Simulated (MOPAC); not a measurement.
# CH5FOSi (SMILES FCO[SiH3]): MNDOD(2 orbitals) (COSMO ε = 10, active occupied 1, ci CISDT, root 1, surface segments 32)

Aim: the energy change on altering one bond length of CH5FOSi at MNDOD(2 orbitals) (COSMO ε = 10, active occupied 1, ci CISDT, root 1, surface segments 32), from 2 runs. 

The calculation is run with MOPAC 23.2.5.

4 further runs of the same task are left out: 1 that didn't finish, 3 set aside as unsound or not needed.

## (1) Starting point

The species is CH5FOSi (9 atoms), meant as a singlet with charge 0. As SMILES, `FCO[SiH3]`. The shape is that of a GFN2-xTB optimisation. This is one conformer, not always the lowest.

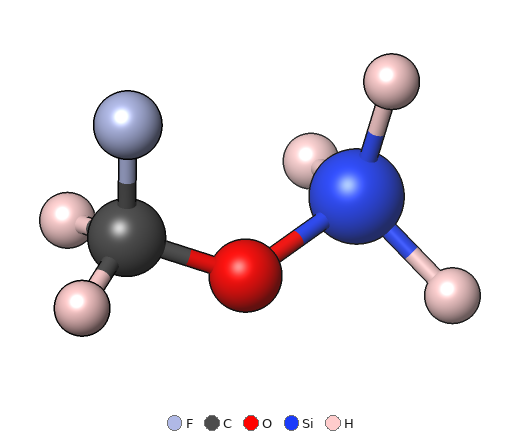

The structure, seen from a chosen angle (fluorine light blue, carbon dark grey, oxygen red, silicon blue, hydrogen pink).

## (2) The excited states at MNDOD(2 orbitals) (COSMO ε = 10, active occupied 1, ci CISDT, root 1, surface segments 32)

The input, mol.mop:

```
MNDOD 1SCF C.I.=(2,1) CISDT NSPA=32 EPS=10 MECI AUX(PRECISION=6) T=10M THREADS=1
CH5FOSi

F     0.000000  0    0.000000  0    0.000000  0   0   0   0
C     1.371564  1    0.000000  0    0.000000  0   1   0   0
O     1.352401  1  111.601260  1    0.000000  0   2   1   0
Si    1.641457  1  128.554880  1  -53.891860  1   3   2   1
H     1.098732  1  109.605020  1 -171.775430  1   2   3   4
H     1.101498  1  110.717470  1 -114.641220  1   2   5   1
H     1.466214  1  109.670530  1  -59.694800  1   4   3   2
H     1.452230  1  113.944020  1  108.180230  1   4   7   3
H     1.460230  1  114.938610  1  117.290550  1   4   8   3
```

Started as:

```sh
mopac mol.mop
```

mol.out:

```text
MOPAC v23.2.5
MNDOD CALCULATION RESULTS

 *  MNDOD      - The MNDOD Hamiltonian to be used
 *  CISDT      - C.I. USES 1, 2 AND 3 ELECTRON EXCITATIONS
 *  C.I.=(N,M) - 1 DOUBLY FILLED LEVELS USED IN A C.I. INVOLVING 2 M.O.'S
 *  EPS=10     - USE COSMO IMPLICIT SOLVATION MODEL
 *  NSPA=   32
 *  1SCF       - DO 1 SCF AND THEN STOP
 *  THREADS=1  - MULTI-THREADING NOT USED
 *  AUX        - OUTPUT AUXILIARY INFORMATION
 *  MECI       - M.E.C.I. WORKING TO BE PRINTED
MNDOD 1SCF C.I.=(2,1) CISDT NSPA=32 EPS=10 MECI AUX(PRECISION=6) T=10M THREADS=1
 CH5FOSi

  ATOM    CHEMICAL      BOND LENGTH      BOND ANGLE     TWIST ANGLE
 NUMBER    SYMBOL       (ANGSTROMS)      (DEGREES)       (DEGREES)
   (I)                     NA:I           NB:NA:I       NC:NB:NA:I       NA    NB    NC
     1       F          0.00000000       0.0000000       0.0000000        0     0     0
     2       C          1.37156400  *    0.0000000       0.0000000        1     0     0
     3       O          1.35240100  *  111.6012600  *    0.0000000        2     1     0
     4      Si          1.64145700  *  128.5548800  *  -53.8918600  *     3     2     1
     5       H          1.09873200  *  109.6050200  * -171.7754300  *     2     3     4
     6       H          1.10149800  *  110.7174700  * -114.6412200  *     2     5     1
     7       H          1.46621400  *  109.6705300  *  -59.6948000  *     4     3     2
     8       H          1.45223000  *  113.9440200  *  108.1802300  *     4     7     3
     9       H          1.46023000  *  114.9386100  *  117.2905500  *     4     8     3

          CARTESIAN COORDINATES

    NO.       ATOM           X           Y           Z

     1         F          0.0000      0.0000      0.0000
     2         C          1.3716      0.0000      0.0000
     3         O          1.8694      1.2574      0.0000
     4        Si          1.5427      2.4871     -1.0371
     5         H          1.6859     -0.5210      0.9149
     6         H          1.6717     -0.5682     -0.8946
     7         H          1.9014      2.0900     -2.4021
     8         H          2.4380      3.4714     -0.4551
     9         H          0.1268      2.8415     -0.9947

           Empirical Formula: C H5 O F Si  =     9 atoms

      MOLECULAR POINT GROUP   :   C1

      RHF CALCULATION, NO. OF DOUBLY OCCUPIED LEVELS = 13

 -------------------------------------------------------------------------------
 MNDOD 1SCF C.I.=(2,1) CISDT NSPA=32 EPS=10 MECI AUX(PRECISION=6) T=10M THREADS=1
 CH5FOSi

     1SCF WAS SPECIFIED, SO BFGS WAS NOT USED
     SCF FIELD WAS ACHIEVED

                              MNDOD CALCULATION

          FINAL HEAT OF FORMATION =       -103.68001 KCAL/MOL =    -433.79715 KJ/MOL
          VAN DER WAALS AREA      =        114.26 SQUARE ANGSTROMS

          DIELECTRIC ENERGY       =         -0.20646 EV
          COSMO AREA              =        114.26 SQUARE ANGSTROMS
          COSMO VOLUME            =        102.72 CUBIC ANGSTROMS

          IONIZATION POTENTIAL    =         12.475437 EV          STATE:   1 SINGLET A
          HOMO LUMO ENERGIES (EV) =        -12.475  1.501
          NO. OF FILLED LEVELS    =         13
          MOLECULAR WEIGHT        =         80.1338         POINT GROUP:  C1

          MOLECULAR DIMENSIONS (Angstroms)

            Atom       Atom       Distance
            H     8    H     5     4.28740
            H     7    H     9     2.38560
            H     8    H     7     1.99048

          SCF CALCULATIONS        =          2

          WALL-CLOCK TIME         =      0.012 SECONDS
          COMPUTATION TIME        =      0.009 SECONDS

  ATOM    CHEMICAL      BOND LENGTH      BOND ANGLE     TWIST ANGLE
 NUMBER    SYMBOL       (ANGSTROMS)      (DEGREES)       (DEGREES)
   (I)                     NA:I           NB:NA:I       NC:NB:NA:I       NA    NB    NC
     1       F          0.00000000       0.0000000       0.0000000        0     0     0
     2       C          1.37156400  *    0.0000000       0.0000000        1     0     0
     3       O          1.35240100  *  111.6012600  *    0.0000000        2     1     0
     4      Si          1.64145700  *  128.5548800  *  -53.8918600  *     3     2     1
     5       H          1.09873200  *  109.6050200  * -171.7754300  *     2     3     4
     6       H          1.10149800  *  110.7174700  * -114.6412200  *     2     5     1
     7       H          1.46621400  *  109.6705300  *  -59.6948000  *     4     3     2
     8       H          1.45223000  *  113.9440200  *  108.1802300  *     4     7     3
     9       H          1.46023000  *  114.9386100  *  117.2905500  *     4     8     3

                             CARTESIAN COORDINATES

   1    F        0.000000000     0.000000000     0.000000000
   2    C        1.371564000     0.000000000     0.000000000
   3    O        1.869443665     1.257419701     0.000000000
   4   Si        1.542743669     2.487117306    -1.037059302
   5    H        1.685908501    -0.520975355     0.914868418
   6    H        1.671682140    -0.568180160    -0.894649793
   7    H        1.901402105     2.089979760    -2.402134168
   8    H        2.438014521     3.471415850    -0.455149987
   9    H        0.126812275     2.841541643    -0.994711601

           Empirical Formula: C H5 O F Si  =     9 atoms

      MOLECULAR POINT GROUP   :   C1

                  EIGENVALUES
 -48.07880 -42.03247 -26.79165 -20.40581 -18.61307 -18.42273 -17.38596 -15.47893
 -15.21717 -14.73221 -13.53016 -13.28396 -12.47544   1.50107   2.38631   2.77867
   2.92602   3.39952   3.97271   4.26605   5.48332  12.28775  12.75378  13.18022
  13.47412  14.33144

              NET ATOMIC CHARGES AND DIPOLE CONTRIBUTIONS

  ATOM NO.   TYPE          CHARGE      No. of ELECS.   s-Pop       p-Pop       d-Pop
    1          F          -0.279970        7.2800     1.89021     5.38976
    2          C           0.436996        3.5630     1.18245     2.38056
    3          O          -0.477872        6.4779     1.74251     4.73536
    4         Si           1.142668        2.8573     0.96963     1.56962     0.31808
    5          H           0.053418        0.9466     0.94658
    6          H           0.029767        0.9702     0.97023
    7          H          -0.304515        1.3045     1.30451
    8          H          -0.296745        1.2967     1.29675
    9          H          -0.303747        1.3037     1.30375
 DIPOLE           X         Y         Z       TOTAL
 POINT-CHG.     1.286    -1.601     0.028     2.054
 HYBRID        -0.063     0.206    -0.237     0.320
 SUM            1.223    -1.395    -0.208     1.867

          ATOMIC ORBITAL ELECTRON POPULATIONS

     Atom    s        px        py        pz      x^2-y^2     xz        z^2       yz        xy
    1  F   1.89021   1.44068   1.96913   1.97994
    2  C   1.18245   0.66479   0.76433   0.95144
    3  O   1.74251   1.73085   1.28631   1.71820
    4 Si   0.96963   0.56275   0.48767   0.51920   0.05097   0.03557   0.09523   0.06035   0.07595
    5  H   0.94658
    6  H   0.97023
    7  H   1.30451
    8  H   1.29675
    9  H   1.30375

          MULTI-ELECTRON CONFIGURATION INTERACTION CALCULATION

          COMPONENT OF SPIN  =  0.0

           NO OF CONFIGURATIONS CONSIDERED = 4

 CONFIGURATIONS CONSIDERED IN C.I.
 M.O. NUMBER :        13  14
          ENERGY

              1        1   0
          0.0000       1   0

              2        1   0
          8.8775       0   1

              3        0   1
          8.8775       1   0

              4        0   1
         23.3768       0   1

  STATE       ENERGY (EV)        Q.N.  SPIN   SYMMETRY              POLARIZATION
         ABSOLUTE     RELATIVE                                X           Y           Z

    1+   -0.000333    0.000000     1+  SINGLET     A
    2     8.308347    8.308680     1   TRIPLET     A
    3     8.484091    8.484423     2   SINGLET     A         0.0009      0.0019      0.0501
    4    21.453696   21.454029     3   SINGLET     A
           The "+" symbol indicates the root used.

 *                    *
 * JOB ENDED NORMALLY *
 *                    *

 TOTAL JOB TIME:             0.02 SECONDS

 == MOPAC DONE ==
```

It took 0.04 s on 1 thread of Arm Neoverse V2, shared host.

The roots found:

```csv
excited state,energy (eV),label
1,8.309,triplet
2,8.484,singlet
3,21.454,singlet
```

## (3) The distorted shape

The input, input.mop:

```
MNDOD 1SCF C.I.=(2,1) NSPA=32 SINGLET CISDT EPS=10 MECI AUX(PRECISION=6) THREADS=1
CH5FOSi, MNDOD

F     0.000000  0    0.000000  0    0.000000  0   0   0   0
C     1.371564  1    0.000000  0    0.000000  0   1   0   0
O     1.352401  1  111.601260  1    0.000000  0   2   1   0
Si    1.641457  1  128.554880  1  -53.891860  1   3   2   1
H     1.209000  1  109.605010  1 -171.775410  1   2   3   4
H     1.101498  1  110.717500  1 -114.641220  1   2   5   1
H     1.466214  1  109.670530  1  -59.694800  1   4   3   2
H     1.452230  1  113.944020  1  108.180230  1   4   7   3
H     1.460230  1  114.938610  1  117.290550  1   4   8   3
```

Started as:

```sh
mopac input.mop
```

input.out:

```text
MOPAC v23.2.5
MNDOD CALCULATION RESULTS

 *  MNDOD      - The MNDOD Hamiltonian to be used
 *  CISDT      - C.I. USES 1, 2 AND 3 ELECTRON EXCITATIONS
 *  SINGLET    - SPIN STATE DEFINED AS A SINGLET
 *  C.I.=(N,M) - 1 DOUBLY FILLED LEVELS USED IN A C.I. INVOLVING 2 M.O.'S
 *  EPS=10     - USE COSMO IMPLICIT SOLVATION MODEL
 *  NSPA=   32
 *  1SCF       - DO 1 SCF AND THEN STOP
 *  THREADS=1  - MULTI-THREADING NOT USED
 *  AUX        - OUTPUT AUXILIARY INFORMATION
 *  MECI       - M.E.C.I. WORKING TO BE PRINTED
MNDOD 1SCF C.I.=(2,1) NSPA=32 SINGLET CISDT EPS=10 MECI AUX(PRECISION=6) THREADS=1
 CH5FOSi, MNDOD

  ATOM    CHEMICAL      BOND LENGTH      BOND ANGLE     TWIST ANGLE
 NUMBER    SYMBOL       (ANGSTROMS)      (DEGREES)       (DEGREES)
   (I)                     NA:I           NB:NA:I       NC:NB:NA:I       NA    NB    NC
     1       F          0.00000000       0.0000000       0.0000000        0     0     0
     2       C          1.37156400  *    0.0000000       0.0000000        1     0     0
     3       O          1.35240100  *  111.6012600  *    0.0000000        2     1     0
     4      Si          1.64145700  *  128.5548800  *  -53.8918600  *     3     2     1
     5       H          1.20900000  *  109.6050100  * -171.7754100  *     2     3     4
     6       H          1.10149800  *  110.7175000  * -114.6412200  *     2     5     1
     7       H          1.46621400  *  109.6705300  *  -59.6948000  *     4     3     2
     8       H          1.45223000  *  113.9440200  *  108.1802300  *     4     7     3
     9       H          1.46023000  *  114.9386100  *  117.2905500  *     4     8     3

          CARTESIAN COORDINATES

    NO.       ATOM           X           Y           Z

     1         F          0.0000      0.0000      0.0000
     2         C          1.3716      0.0000      0.0000
     3         O          1.8694      1.2574      0.0000
     4        Si          1.5427      2.4871     -1.0371
     5         H          1.7175     -0.5733      1.0067
     6         H          1.6717     -0.5682     -0.8946
     7         H          1.9014      2.0900     -2.4021
     8         H          2.4380      3.4714     -0.4551
     9         H          0.1268      2.8415     -0.9947

           Empirical Formula: C H5 O F Si  =     9 atoms

      MOLECULAR POINT GROUP   :   C1

 SINGLET STATE CALCULATION

      RHF CALCULATION, NO. OF DOUBLY OCCUPIED LEVELS = 13

 -------------------------------------------------------------------------------
 MNDOD 1SCF C.I.=(2,1) NSPA=32 SINGLET CISDT EPS=10 MECI AUX(PRECISION=6) THREADS=1
 CH5FOSi, MNDOD

     1SCF WAS SPECIFIED, SO BFGS WAS NOT USED
     SCF FIELD WAS ACHIEVED

                              MNDOD CALCULATION

          FINAL HEAT OF FORMATION =       -102.13249 KCAL/MOL =    -427.32235 KJ/MOL
          VAN DER WAALS AREA      =        114.73 SQUARE ANGSTROMS

          DIELECTRIC ENERGY       =         -0.20557 EV
          COSMO AREA              =        114.73 SQUARE ANGSTROMS
          COSMO VOLUME            =        103.01 CUBIC ANGSTROMS

          IONIZATION POTENTIAL    =         12.332506 EV          STATE:   1 SINGLET A
          HOMO LUMO ENERGIES (EV) =        -12.333  1.494
          NO. OF FILLED LEVELS    =         13
          MOLECULAR WEIGHT        =         80.1338         POINT GROUP:  C1

          MOLECULAR DIMENSIONS (Angstroms)

            Atom       Atom       Distance
            H     8    H     5     4.36068
            H     7    H     9     2.38542
            H     8    H     9     2.00499

          SCF CALCULATIONS        =          2

          WALL-CLOCK TIME         =      0.008 SECONDS
          COMPUTATION TIME        =      0.009 SECONDS

  ATOM    CHEMICAL      BOND LENGTH      BOND ANGLE     TWIST ANGLE
 NUMBER    SYMBOL       (ANGSTROMS)      (DEGREES)       (DEGREES)
   (I)                     NA:I           NB:NA:I       NC:NB:NA:I       NA    NB    NC
     1       F          0.00000000       0.0000000       0.0000000        0     0     0
     2       C          1.37156400  *    0.0000000       0.0000000        1     0     0
     3       O          1.35240100  *  111.6012600  *    0.0000000        2     1     0
     4      Si          1.64145700  *  128.5548800  *  -53.8918600  *     3     2     1
     5       H          1.20900000  *  109.6050100  * -171.7754100  *     2     3     4
     6       H          1.10149800  *  110.7175000  * -114.6412200  *     2     5     1
     7       H          1.46621400  *  109.6705300  *  -59.6948000  *     4     3     2
     8       H          1.45223000  *  113.9440200  *  108.1802300  *     4     7     3
     9       H          1.46023000  *  114.9386100  *  117.2905500  *     4     8     3

                             CARTESIAN COORDINATES

   1    F        0.000000000     0.000000000     0.000000000
   2    C        1.371564000     0.000000000     0.000000000
   3    O        1.869443665     1.257419701     0.000000000
   4   Si        1.542743669     2.487117306    -1.037059302
   5    H        1.717455679    -0.573259787     1.006684242
   6    H        1.671682000    -0.568180082    -0.894649890
   7    H        1.901402105     2.089979760    -2.402134168
   8    H        2.438014521     3.471415850    -0.455149987
   9    H        0.126812275     2.841541643    -0.994711601

           Empirical Formula: C H5 O F Si  =     9 atoms

      MOLECULAR POINT GROUP   :   C1

                  EIGENVALUES
 -47.92226 -42.01946 -26.41868 -20.38249 -18.48894 -18.30090 -17.32257 -15.46661
 -15.18417 -14.68971 -13.49410 -13.25500 -12.33251   1.49375   2.31004   2.77466
   2.91473   3.15084   3.69172   4.26236   5.49168  12.28707  12.75225  13.18046
  13.47458  14.33272

              NET ATOMIC CHARGES AND DIPOLE CONTRIBUTIONS

  ATOM NO.   TYPE          CHARGE      No. of ELECS.   s-Pop       p-Pop       d-Pop
    1          F          -0.277602        7.2776     1.89003     5.38757
    2          C           0.416593        3.5834     1.20108     2.38233
    3          O          -0.475880        6.4759     1.74197     4.73391
    4         Si           1.142692        2.8573     0.96969     1.56927     0.31835
    5          H           0.064400        0.9356     0.93560
    6          H           0.034796        0.9652     0.96520
    7          H          -0.304527        1.3045     1.30453
    8          H          -0.296724        1.2967     1.29672
    9          H          -0.303747        1.3037     1.30375
 DIPOLE           X         Y         Z       TOTAL
 POINT-CHG.     1.309    -1.646     0.083     2.104
 HYBRID        -0.080     0.233    -0.280     0.373
 SUM            1.228    -1.413    -0.196     1.882

          ATOMIC ORBITAL ELECTRON POPULATIONS

     Atom    s        px        py        pz      x^2-y^2     xz        z^2       yz        xy
    1  F   1.89003   1.44021   1.96896   1.97841
    2  C   1.20108   0.66457   0.76515   0.95261
    3  O   1.74197   1.73102   1.28578   1.71710
    4 Si   0.96969   0.56276   0.48740   0.51910   0.05104   0.03558   0.09529   0.06044   0.07599
    5  H   0.93560
    6  H   0.96520
    7  H   1.30453
    8  H   1.29672
    9  H   1.30375

          MULTI-ELECTRON CONFIGURATION INTERACTION CALCULATION

          COMPONENT OF SPIN  =  0.0

           NO OF CONFIGURATIONS CONSIDERED = 4

 CONFIGURATIONS CONSIDERED IN C.I.
 M.O. NUMBER :        13  14
          ENERGY

              1        1   0
          0.0000       1   0

              2        1   0
          8.8960       0   1

              3        0   1
          8.8960       1   0

              4        0   1
         23.7886       0   1

  STATE       ENERGY (EV)        Q.N.  SPIN   SYMMETRY              POLARIZATION
         ABSOLUTE     RELATIVE                                X           Y           Z

    1+   -0.000228    0.000000     1+  SINGLET     A
    2     8.284283    8.284512     1   TRIPLET     A
    3     8.430360    8.430588     2   SINGLET     A         0.0001      0.0000      0.0505
    4    21.636651   21.636880     3   SINGLET     A
           The "+" symbol indicates the root used.

 *                    *
 * JOB ENDED NORMALLY *
 *                    *

 TOTAL JOB TIME:             0.02 SECONDS

 == MOPAC DONE ==
```

It took 0.04 s on 1 thread of Arm Neoverse V2, shared host.

The roots found:

```
excited state  energy (eV)    label
            1        8.285  triplet
            2        8.431  singlet
            3       21.637  singlet
```

## (4) Summary of results

At MNDOD(2 orbitals) (COSMO ε = 10, active occupied 1, ci CISDT, root 1, surface segments 32):

| quantity | value |
| --- | --- |
| first shape: dipole moment | 1.87 D |
| first shape: HOMO energy | -12.47 eV |
| first shape: LUMO energy | 1.50 eV |
| first shape: HOMO–LUMO gap | 13.98 eV |
| first shape: heat of formation | -103.7 kcal/mol |
| first shape: lowest excitation energy within this active space | 8.31 eV |
| distorted shape: dipole moment | 1.88 D |
| distorted shape: HOMO energy | -12.33 eV |
| distorted shape: LUMO energy | 1.49 eV |
| distorted shape: HOMO–LUMO gap | 13.83 eV |
| distorted shape: heat of formation | -102.1 kcal/mol |
| distorted shape: lowest excitation energy within this active space | 8.28 eV |
| energy change with the C2–H5 bond stretched from 1.099 to 1.209 Å | 0.067 eV |

What this shows: With the C2–H5 bond stretched from 1.099 to 1.209 Å the energy rises by 0.07 eV (6.5 kJ/mol). The first shape isn't relaxed at this level, so the change isn't measured from a minimum.
